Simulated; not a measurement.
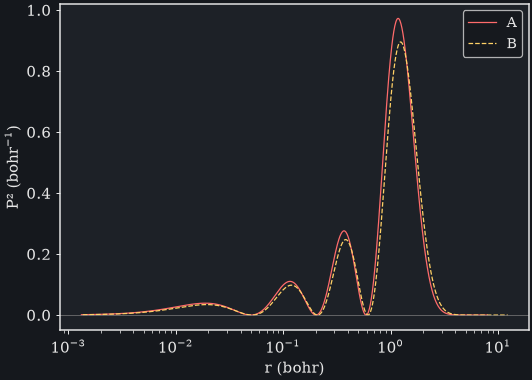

Two nuclei with the same 36 electrons, [Kr], were computed: Rb⁺; Sr²⁺. All numbers are computed, not measured: scalar-relativistic Kohn-Sham, LB94 model potential, spin-polarised, spherical densities, finite nucleus (the in-house radial solver).

The plot shows P² of the 4s down orbital in both runs (large components where relativistic).

Which curve belongs to which run?

Answer. A is Sr²⁺ (⟨r⟩ = 1.34 bohr, eigenvalue −61.6 eV); B is Rb⁺ (⟨r⟩ = 1.44 bohr, eigenvalue −43.9 eV). The larger nuclear charge pulls the orbital in.

Of two timed runs behind this, the shorter took 4 s of wall time and the longer 4.2 s, on one thread (processor not recorded).
